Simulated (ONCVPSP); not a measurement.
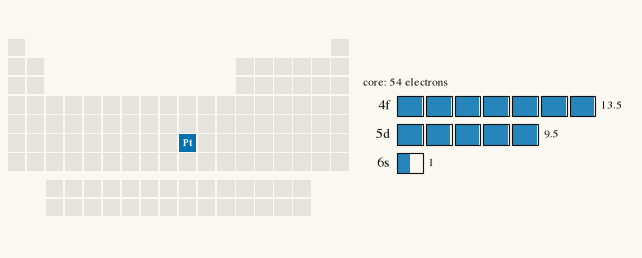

**Figure 1.** Left, the place of platinum in the periodic table; right, the valence shells of the reference configuration: a box for each of the 2l + 1 orbitals, shaded by the share of the shell that is filled, with the electron count at the right.

# Pseudopotential generation for Pt

- system: platinum (Pt, Z = 78), core [Xe], reference valence 4f13.5 5d9.5 6s1, valence charge 24.
- method: ONCV potential, PBE, scalar-relativistic, made with ONCVPSP 4.0.1

### Input
```
# ATOM AND REFERENCE CONFIGURATION
# atsym  z   nc   nv     iexc    psfile
  Pt 78.00   11    3        4      upf
#
#   n    l    f
    1    0    2.00
    2    0    2.00
    2    1    6.00
    3    0    2.00
    3    1    6.00
    3    2   10.00
    4    0    2.00
    4    1    6.00
    4    2   10.00
    5    0    2.00
    5    1    6.00
    4    3   13.50
    5    2    9.50
    6    0    1.00
#
# PSEUDOPOTENTIAL AND OPTIMIZATION
# lmax
    3
#
#   l,   rc,      ep,       ncon, nbas, qcut
    0    1.80    0.00    3    6    3.20
    1    1.60    0.03    3    6    5.90
    2    1.35    0.00    4    8    6.20
    3    1.00    0.00    4    9   20.30
#
# LOCAL POTENTIAL
# lloc, lpopt,  rc(5),   dvloc0
    4    5    0.70    6.00
#
# VANDERBILT-KLEINMAN-BYLANDER PROJECTORs
# l, nproj, debl
    0    3    0.40
    1    3    3.70
    2    2    1.30
    3    2    0.90
#
# MODEL CORE CHARGE
# icmod, fcfact, rcfact
    0    0.00    0.00
#
# LOG DERIVATIVE ANALYSIS
# epsh1, epsh2, depsh
   -4.00    5.00    0.02
#
# OUTPUT GRID
# rlmax, drl
    6.00    0.01
#
# TEST CONFIGURATIONS
# ncnf
    4
# nvcnf
#   n    l    f
    3
    4    3   14.00
    5    2    9.00
    6    0    1.00
#
    3
    4    3   14.00
    5    2    9.00
    6    0    0.00
#
    3
    4    3   14.00
    5    2    8.00
    6    0    0.00
#
    3
    4    3   14.00
    5    2   10.00
    6    0    0.00
#
```

Run as:
```bash
oncvpsp.x < Pt.dat > Pt.out
```

### The program's output (extracts)
```
ONCVPSP  (Optimized Norm-Conservinng Vanderbilt PSeudopotential)
scalar-relativistic version 4.0.1

#   n    l    f        energy (Ha)
    1    0    2.00    -2.8827987E+03
    2    0    2.00    -5.0661420E+02
    2    1    6.00    -4.3901472E+02
    3    0    2.00    -1.1920910E+02
    3    1    6.00    -9.9527352E+01
    3    2   10.00    -7.8203409E+01
    4    0    2.00    -2.5786034E+01
    4    1    6.00    -1.9323629E+01
    4    2   10.00    -1.1482711E+01
    5    0    2.00    -3.8115029E+00
    5    1    6.00    -2.1073224E+00
    4    3   13.50    -2.7710677E+00
    5    2    9.50    -2.4099276E-01
    6    0    1.00    -2.0708478E-01

Reference configufation results
  iterations    27
  all-electron total energy (Ha)   -1.84122947D+04

Begin loop to  construct optimized pseudo wave functions
and semi-local pseudopoentials for all angular momenta

   Wellstate for l =  0  n =  7
     eigenvalue =   0.1929
     asymptotic potential =   0.6929
     half-point radius =  8.4746

   Wellstate for l =  0  n =  8
     eigenvalue =   0.5929
     asymptotic potential =   1.0929
     half-point radius =  8.3540

Calculating optimized projector #   1

 for l=   0

    Fraction of norm inside rc  0.124408
    Optimizing pswf for qcut=   3.20 a_B^-1,  ecut=   5.11 Ha
    Residual kinetic energy error=  2.73D-03 Ha

    Energy error per electron        Cutoff
         Ha          eV             Ha
         0.01000     0.27211        2.71
         0.00100     0.02721       17.44
         0.00010     0.00272       33.52
         0.00001     0.00027       64.15

Calculating optimized projector #   2

 for l=   0

    Fraction of norm inside rc  0.053362
    Optimizing pswf for qcut=   3.20 a_B^-1,  ecut=   5.11 Ha
    Residual kinetic energy error=  6.20D-04 Ha

    Energy error per electron        Cutoff
         Ha          eV             Ha
         0.01000     0.27211        2.59
         0.00100     0.02721        4.40
         0.00010     0.00272       41.65
         0.00001     0.00027       52.76

Calculating optimized projector #   3

 for l=   0

    Fraction of norm inside rc  0.052747
    Optimizing pswf for qcut=   3.20 a_B^-1,  ecut=   5.11 Ha
    Residual kinetic energy error=  8.04D-04 Ha

    Energy error per electron        Cutoff
         Ha          eV             Ha
         0.01000     0.27211        3.24
         0.00100     0.02721        5.11
         0.00010     0.00272       45.29
         0.00001     0.00027       67.18

   Wellstate for l =  1  n =  6
     eigenvalue =   0.0300
     asymptotic potential =   0.5300
     half-point radius =  7.2175

   Wellstate for l =  1  n =  8
     eigenvalue =   3.7300
     asymptotic potential =   4.2300
     half-point radius =  3.4676

   Wellstate for l =  1  n =  9
     eigenvalue =   7.4300
     asymptotic potential =   7.9300
     half-point radius =  3.1783

Calculating optimized projector #   1

 for l=   1

    Fraction of norm inside rc  0.030635
    Optimizing pswf for qcut=   5.90 a_B^-1,  ecut=  17.39 Ha
    Residual kinetic energy error=  5.71D-05 Ha
 ERROR pspot:  first pseudo wave function has node,          program will stop
 ERROR pspot: try changing psp parameters for this l
```

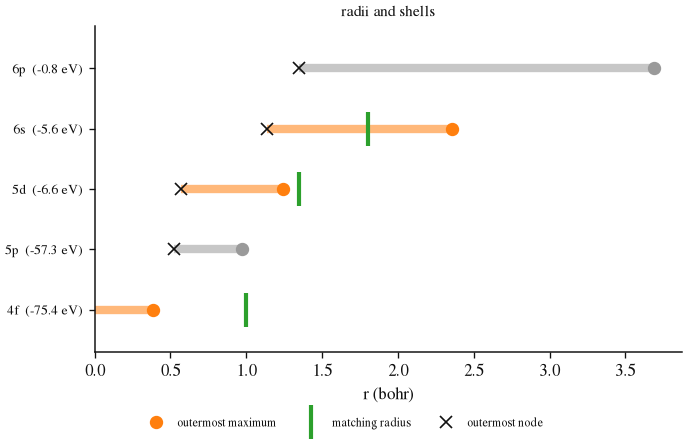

**Figure 2.** Outer shells of the all-electron reference atom: each bar runs from the outermost node (or the nucleus) to the outermost maximum of u(r); the tick is the radius chosen for the pseudo-wave. Shells without a tick have no pseudo-wave of their own. Levels, nodes and maxima are from ld1.x, scalar-relativistic.

- Radii against the shells: 4f: 1.00 bohr, outside the maximum; 5d: 1.35 bohr, outside the maximum; 6s: 1.80 bohr, between node and maximum.

### Outcome

- outcome: ended with an error
- hardware: 1 CPU thread, shared host
- wall time: 0.75 s

### Diagnosis

The generator stopped with the message “ERROR pspot: first pseudo wave function has node, program will stop”. In words: the optimised pseudo-wave of the first projector has a node, so the radial equation cannot be inverted for a potential. It was at work on the p channel when it stopped.
